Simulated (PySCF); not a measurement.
# C5H9O2 (SMILES [CH2]OC1(CO)CC1) (doublet): what the fields show

| atom | x (Å) | y (Å) | z (Å) |
| --- | --- | --- | --- |
| C | -1.6075 | -0.4737 | 1.4146 |
| O | -0.4033 | 0.1545 | 1.2716 |
| C | 0.1329 | 0.1610 | -0.0233 |
| C | 0.7442 | -1.1810 | -0.3988 |
| O | 1.8671 | -1.4821 | 0.3891 |
| C | -0.5163 | 1.0157 | -1.0737 |
| C | 0.7901 | 1.4339 | -0.4587 |
| H | -2.2469 | -0.5816 | 0.5571 |
| H | -2.0032 | -0.4116 | 2.4082 |
| H | -0.0275 | -1.9604 | -0.2874 |
| H | 1.0901 | -1.1669 | -1.4337 |
| H | 1.6289 | -1.3435 | 1.3142 |
| H | -0.5247 | 0.6582 | -2.0914 |
| H | -1.3997 | 1.5680 | -0.7911 |
| H | 1.6931 | 1.3591 | -1.0436 |
| H | 0.7752 | 2.2596 | 0.2355 |

Geometry: GFN2-xTB.

Level of theory: PySCF, UKS B3LYP, pcH-1 on C H O, non-relativistic, mean-field spin-orbit, GIAO.

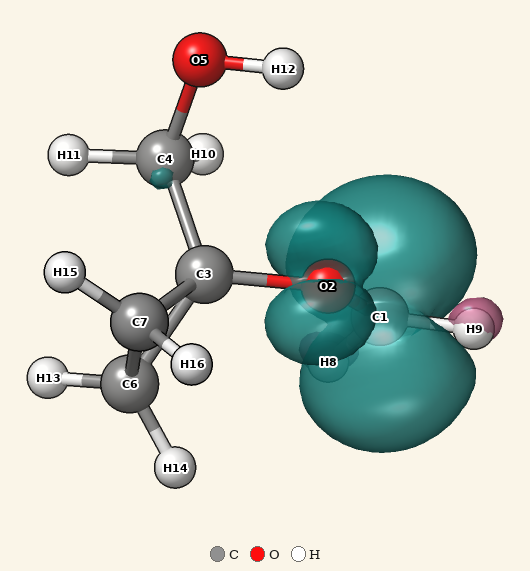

Figure 1. Isosurfaces of the spin density at +0.02 (teal) and −0.02 e/Å³ (pink), seen at a tilt.

Which atoms carry the spin?

The unpaired spin (1 electron) lies mostly on C1 (about 0.7) and O2 (about 0.2), in electrons by Hirshfeld's partition.

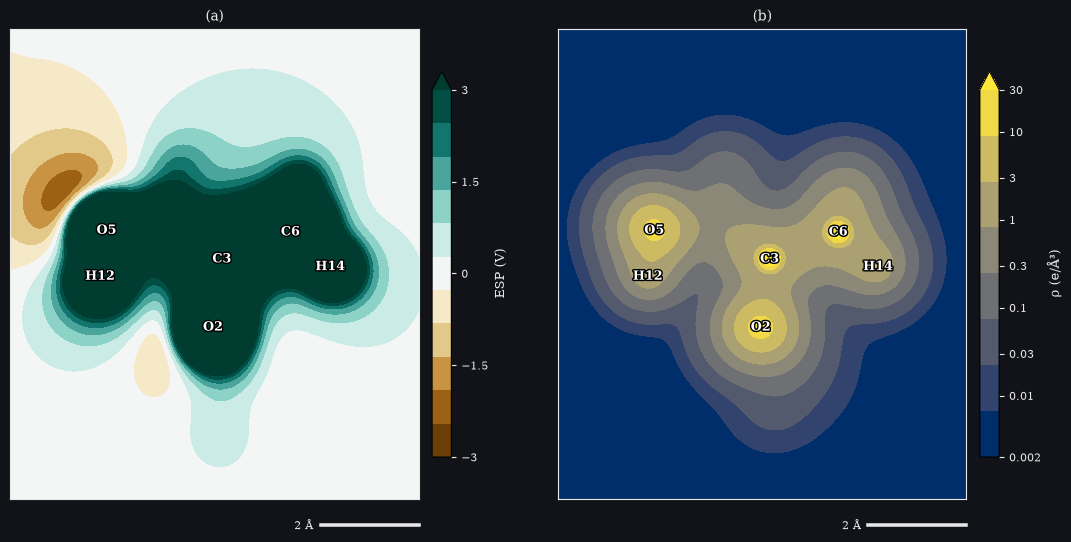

Figure 2. (a) molecular electrostatic potential; (b) electron density on the plane of atoms O2, C3 and C6.

What does the map show?

- The section cuts through O, C and H sites.
- C–C (1.50 Å): the density is about 1.6 e/Å³ at the midpoint.
- O–H (0.97 Å): ρ is about 3.7 e/Å³ halfway.
- C–H (1.08 Å): ρ at the midpoint is about 2 e/Å³.
- In this plane, outside the dense part of the molecule, the potential is most negative (−2.3 V) near O5.

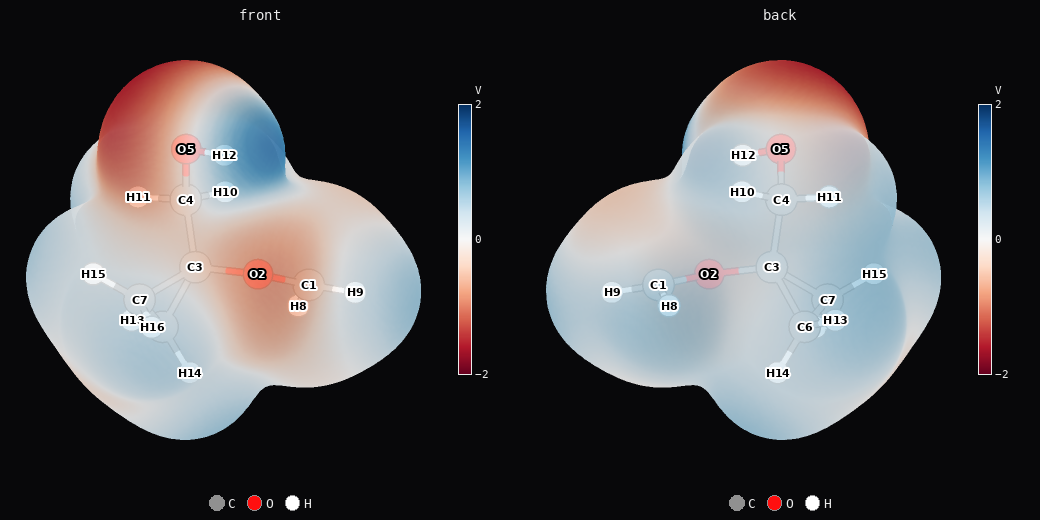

Figure 3. The electrostatic potential painted on the density surface at 0.001 e/bohr³, seen from the front and from behind; the colour scale runs from red (negative) to blue (positive).

Where is the surface potential most negative and most positive?

The most negative region (about −1.5 V) lies over O5, the most positive (about +1.3 V) over H12. O5 is a likely acceptor of a hydrogen bond.

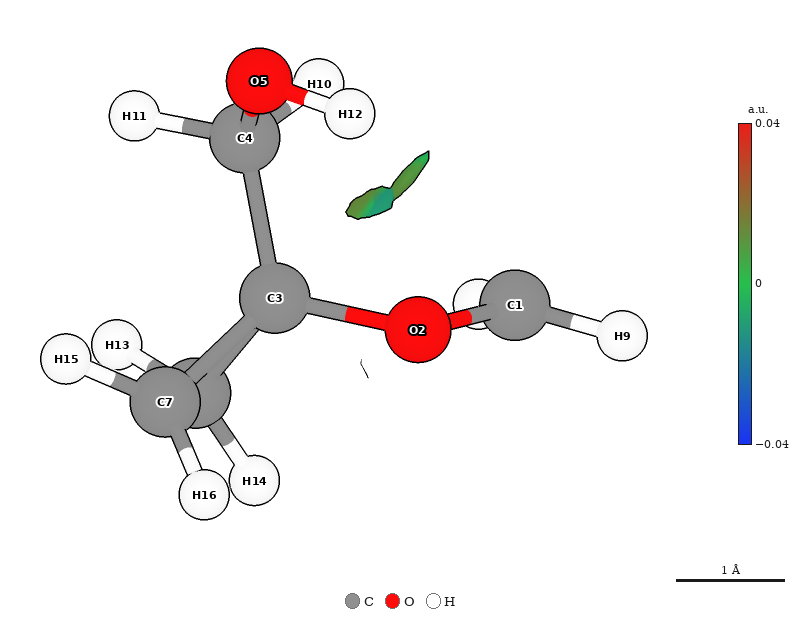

Figure 4. Non-covalent interaction (NCI) plot: the surface where the reduced density gradient is 0.5, for densities under 0.05 a.u., coloured by sign(λ₂)ρ; seen at a tilt.

What holds or crowds the atoms apart from the covalent bonds?

Near H10, C1 and H8: mostly steric crowding (olive to red); near H12, O2 and O5: mostly steric crowding (olive to red).

The PySCF run behind this (16 atoms in its input) took 57 s (wall time) on one thread of Arm Neoverse V1, with a peak memory of 0.96 GiB. The host was shared, so the time is rough.
